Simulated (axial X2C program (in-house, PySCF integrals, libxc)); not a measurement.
Relativistic diatomic calculation for PtSi

System: PtSi. The reference is closed-shell PtSi; the roots are vertical excitation energies. The distance is the PBE0 minimum at charge 0.
Method: EOM-EE-CCSD, two-component X2C with atomic mean-field Coulomb and Gaunt terms, Pt dyall-acv3z, Si dyall-av3z (cores contracted) (axial X2C program (in-house, PySCF integrals, libxc)).

Input file:
```
{"zs": [78, 14], "q": 0, "bas": ["dyall-acv3z", "dyall-av3z"], "r0": 2.39, "eom": "ee", "thr": -2.0, "nmax": 88}
```

The line is the task of a batch: nuclear charges, charge, bases, a first guess of the distance and further settings. This report covers the levels named above. The log is that of the reference distance 2.074 Å.

Launched within a batch (the task file carries these settings):
```bash
python <driver script> task.json out
```

Output:
```
two-component X2C + atomic mean field  HF
basis functions 249  fitting functions 1255  grid points 5078
iter        total energy     max residual
   1     -18701.265958286     1.09e+00
   2     -18701.309326102     1.88e-02
   3     -18701.312725902     6.33e-02
   4     -18701.314448974     2.91e-02
   5     -18701.314847340     7.07e-03
   6     -18701.314974789     6.75e-03
   7     -18701.315000206     1.15e-03
   8     -18701.315004507     3.81e-04
   9     -18701.315005579     3.97e-04
  10     -18701.315006371     1.45e-04
  11     -18701.315006687     7.26e-05
  12     -18701.315006806     6.98e-05
  13     -18701.315006847     2.74e-05
  14     -18701.315006865     1.33e-05
  15     -18701.315006869     9.86e-06
  16     -18701.315006870     2.45e-06
  17     -18701.315006870     3.21e-07
converged
one-electron -26195.62148296  Coulomb 7608.77698244  exact exchange -376.16441214  xc functional 0.00000000  nuclear repulsion 278.62175233  atomic mean-field constant -16.92784653
correlated 14  virtual 312  natural virtual 88  E(MP2) -0.532341108  MP2 remainder -0.089108898
iter   CCSD correlation   residual
   1     -0.375880442   3.16e-01
   2     -0.402000991   1.80e-01
   3     -0.408852363   5.53e-02
   4     -0.410045823   2.95e-02
   5     -0.410440811   1.26e-02
   6     -0.410659105   5.46e-03
   7     -0.410620607   2.44e-03
   8     -0.410623023   1.24e-03
   9     -0.410652163   8.22e-04
  10     -0.410632732   5.38e-04
  11     -0.410647463   2.93e-04
  12     -0.410643513   1.36e-04
  13     -0.410643154   7.02e-05
  14     -0.410642210   4.40e-05
  15     -0.410641540   2.72e-05
  16     -0.410641578   1.38e-05
  17     -0.410641439   7.23e-06
  18     -0.410641474   3.90e-06
  19     -0.410641519   2.45e-06
  20     -0.410641491   1.71e-06
  21     -0.410641507   1.16e-06
(T) -0.02277660906452635  T1 0.0657  D1 0.1427  max T2 0.038
EOM-EE-CCSD roots
2*Omega      energy/Eh   energy/eV  one-particle weight
    0       0.05705777      1.5526      0.948
    0       0.05905810      1.6071      0.948
    0       0.09878853      2.6882      0.931
    0       0.11192290      3.0456      0.915
    0       0.11468873      3.1208      0.949
    2       0.05947469      1.6184      0.946
    2       0.08157422      2.2197      0.933
    2       0.08574692      2.3333      0.915
    2       0.09860097      2.6831      0.924
    4       0.06056447      1.6480      0.939
    4       0.07753160      2.1097      0.926
    4       0.10097544      2.7477      0.916
    6       0.07555338      2.0559      0.913
```

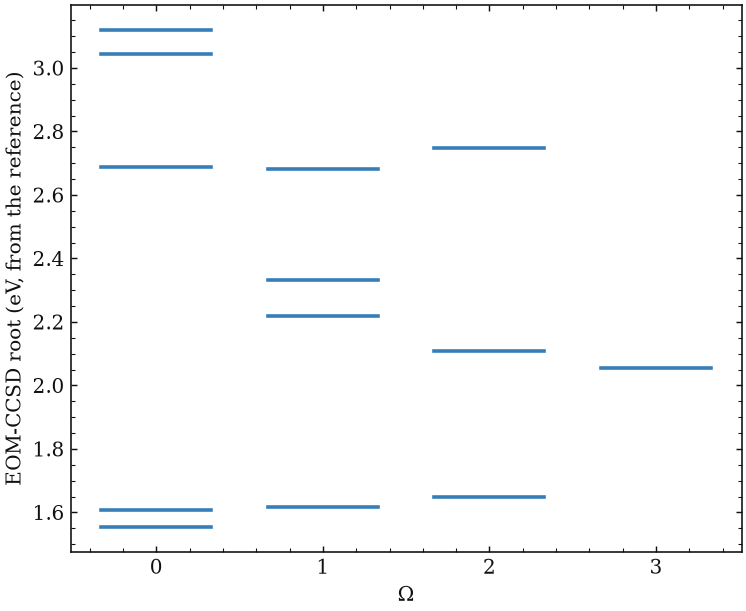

*EOM-CCSD roots by Ω at 2.07 Å.*

The lowest has Ω = 0 and lies at 1.553 eV, with one-particle weight 0.95.

Key numbers:

```tsv
quantity	value
outcome	converged
HF energy of the reference PtSi	−18701.31501 hartree
MP2 energy of the reference PtSi	−18701.84735 hartree
CCSD energy of the reference PtSi (with the MP2 share of the virtual spinors left out of the coupled-cluster step)	−18701.81476 hartree
CCSD(T) energy of the reference PtSi	−18701.83753 hartree
T1 diagnostic (spinor form; for a closed shell √2 times the usual value)	0.066
hardware	1 thread of Arm Neoverse V1, 24 GiB of memory available, shared host
wall time	67 s
peak memory	0.88 GiB
```
